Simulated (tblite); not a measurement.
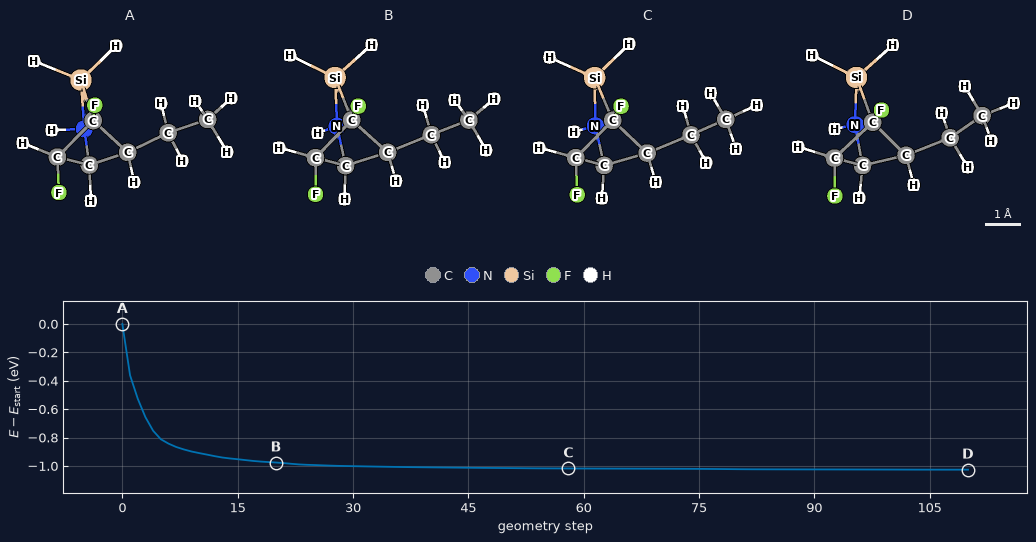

Frames of a relaxation of C6H11F2NSi, marked on the history of the run. Style: ball-and-stick. Shown at a tilt.

Theory: tblite 0.8.0, GFN2-xTB geometry optimisation, gas phase. 

What happens along the run?

Answer. An H atom moves most after the best rigid fit: 0.72 Å. By element the largest moves are H 0.72 Å, F 0.31 Å, N 0.25 Å, C 0.22 Å, Si 0.09 Å. Some distances before and after: N–Si 1.817 → 1.730 Å, C–F 1.310 → 1.371 Å, C–C 1.491 → 1.539 Å, C–Si 1.876 → 1.918 Å. Among the angles between lasting bonds that change: Si–N–H 104.6° → 127.2°, C–C–C 110.8° → 120.6°, F–C–H 115.0° → 106.8°. Among other motions, torsion angles change about C–C by about 20°. The energy falls by 1.025 eV in 110 geometry steps. From step 0 to 20: an H atom moves most (0.34 Å), energy −0.975 eV. From step 20 to 58: an H atom moves most (0.36 Å), energy −0.042 eV. From step 58 to 110: an H atom moves most (0.31 Å), energy −0.008 eV.

Run time: the GFN2-xTB geometry optimisation behind this (21 atoms in its input) took 1 s of wall time on one thread of Arm Neoverse V1, with a peak memory of 0.18 GiB. The host was shared with other jobs.
